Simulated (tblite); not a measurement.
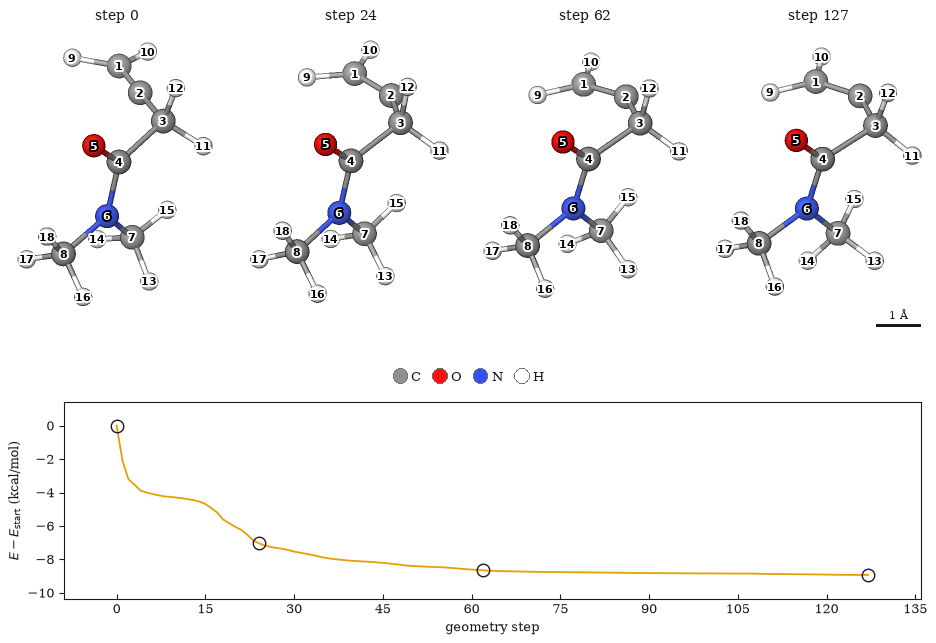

Frames of a relaxation of C6H10NO (multiplicity 2), marked on the history of the run. The picture is a ball-and-stick view, seen from a free direction.

Computed with GFN2-xTB geometry optimisation, gas phase (tblite 0.8.0). 

### What happens along the run?

The energy falls by 8.93 kcal/mol in 127 geometry steps. The largest move after the best rigid fit is that of H9, 1.01 Å. Largest moves by element: H 1.01 Å, C 0.48 Å, N 0.23 Å, O 0.19 Å. Near-neighbour distances that change, for instance: C4–N6 1.388 → 1.350 Å, C4–O5 1.250 → 1.215 Å, N6–C7 1.461 → 1.443 Å, C1–C2 1.309 → 1.295 Å. Among the angles between lasting bonds that change: C1–C2–C3 178.4° → 142.6°, H9–C1–H10 118.7° → 114.1°, N6–C8–H18 112.6° → 108.2°. Among other motions, groups turn about N6–C7 by about 40°. Cost: 0.78 s on 1 thread of Arm Neoverse V1 (shared host). From step 0 to 24: H9 moves most (0.51 Å), energy −7.03 kcal/mol. From step 24 to 62: H9 moves most (0.48 Å), energy −1.63 kcal/mol. From step 62 to 127: H14 moves most (0.45 Å), energy −0.27 kcal/mol.

```csv
step,"E − E(0), kcal/mol"
0,0.00
1,-2.11
2,-3.21
3,-3.52
4,-3.87
5,-4.00
6,-4.09
7,-4.16
8,-4.23
9,-4.26
10,-4.30
16,-4.93
22,-6.50
28,-7.37
35,-7.89
41,-8.11
47,-8.28
53,-8.45
59,-8.59
65,-8.70
72,-8.75
78,-8.77
84,-8.80
90,-8.82
96,-8.84
102,-8.84
109,-8.86
115,-8.89
121,-8.92
127,-8.93
```
